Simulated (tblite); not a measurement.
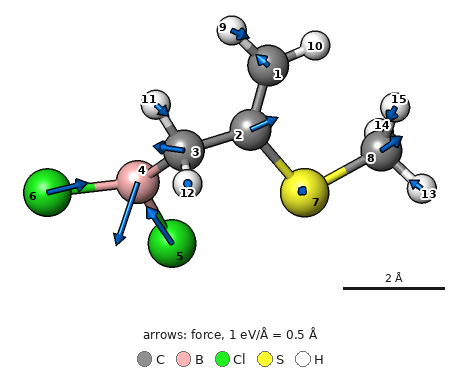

Starting geometry of C4H7BCl2S with the computed forces as blue arrows. A ball-and-stick model, seen at a tilt.

Level of theory: GFN2-xTB geometry optimisation, gas phase (tblite). 

**What follows when this structure is relaxed?**

It isn't relaxed: the largest force vector, on B4, is 2.72 eV/Å. The final displacements have little in common with the starting forces (cosine between the two patterns 0.28). Over 123 geometry steps the energy falls by 0.845 eV. Cl5 moves most after the best rigid fit: 1.53 Å. By element the largest moves are Cl 1.53 Å, H 0.73 Å, S 0.58 Å, C 0.40 Å, B 0.10 Å. Near-neighbour distances that change, for instance: Cl5–S7 3.041 → 3.820 Å, B4–Cl5 1.860 → 1.713 Å, B4–Cl6 1.848 → 1.719 Å, C8–H14 1.132 → 1.086 Å. Among the angles between lasting bonds that change: C3–C2–S7 118.9° → 111.4°, C1–C2–C3 118.5° → 123.5°, B4–C3–H11 104.3° → 109.1°. Among other motions, groups turn about S7–C8 by about 30°, C2–C3 by about 30°. The run took 1.7 s on 1 thread of Arm Neoverse N1, on a shared host.
